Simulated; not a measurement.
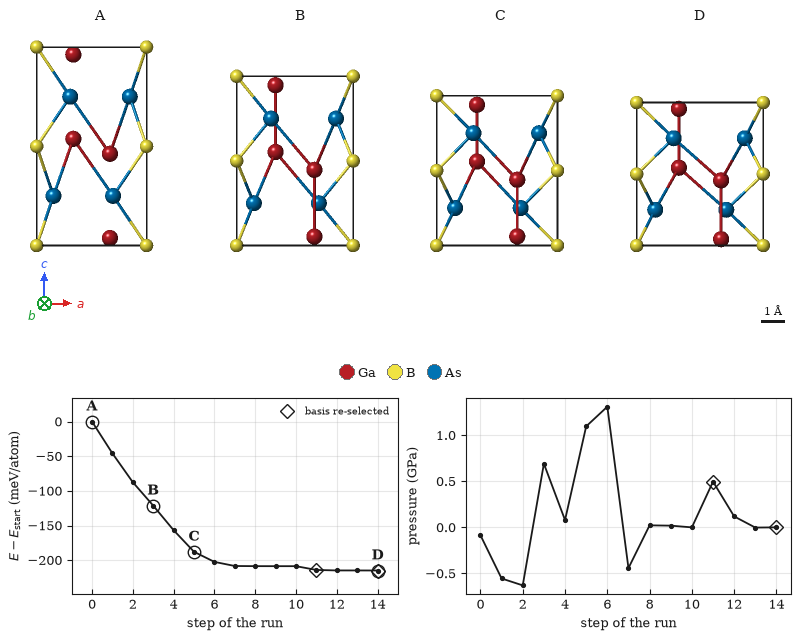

Frames of a relaxation of solid Ga2BAs3 (a generated structure, set up in P6_3/mmc), marked on the history of the run. Style: ball-and-stick. Shown: the cell of the calculation, along the b axis.

The calculation used DFT PBE, scalar-relativistic, plane waves, PAW. Set-up: plane-wave cutoff 420 eV; k-point mesh 12 × 12 × 6; occupations gaussian; smearing width 0.1 eV; no spin polarisation; cell and atoms relaxed; force threshold 0.01 eV/Å; at most 80 steps.

Question: Describe the path.

Answer: The largest moves relative to the cell, 0.070 Å, are those of As atoms. Largest moves by element: As 0.070 Å, Ga 0.041 Å. B stays in place. The drawn cell changes as follows: a = b 5.561 → 6.408 Å (+15.2 %), c 8.701 → 6.270 Å (−27.9 %); the volume changes by −4.3 %. Some distances before and after: Ga–Ga 3.695 → 2.581 Å, As–As 3.018 → 3.600 Å, As–B 2.624 → 2.255 Å, As–Ga 3.050 → 2.779 Å. The space group stays P6_3/mmc (No. 194). After 12 accepted moves (14 points after the start) the energy has fallen by 215 meV per atom. Largest force component: 0.06 eV/Å at the start, 0.0011 eV/Å at the end. The pressure goes from −0.09 to 0.00 GPa. The SCF was repeated twice at an unchanged geometry on a basis and grid sized afresh for the cell, which shifted the energy by 5.5 meV per atom at most. Energy changes below include the shifts from bases selected anew. From step 0 to 3: Ga atoms move most (0.11 Å), volume −4.1 %, energy −121 meV per atom. From step 3 to 5: Ga and As atoms move most (0.05 Å), volume −4.9 %, energy −66.6 meV per atom. From step 5 to 14: Ga atoms move most (0.10 Å), volume +4.8 %, energy −27.0 meV per atom.

Run time: the PBE cell relaxation behind this (12 atoms in its input) took 34 min (wall time) on one thread of Intel Xeon at 2.7 GHz, with a peak memory of 1.3 GiB. Command: `dft run input.yaml --threads 1 --pin off --max-ram 2560MiB --backend cpu --events-out ev --progress --plain --runs-dir out`. The host was shared, so the time is rough. The program was a development build.
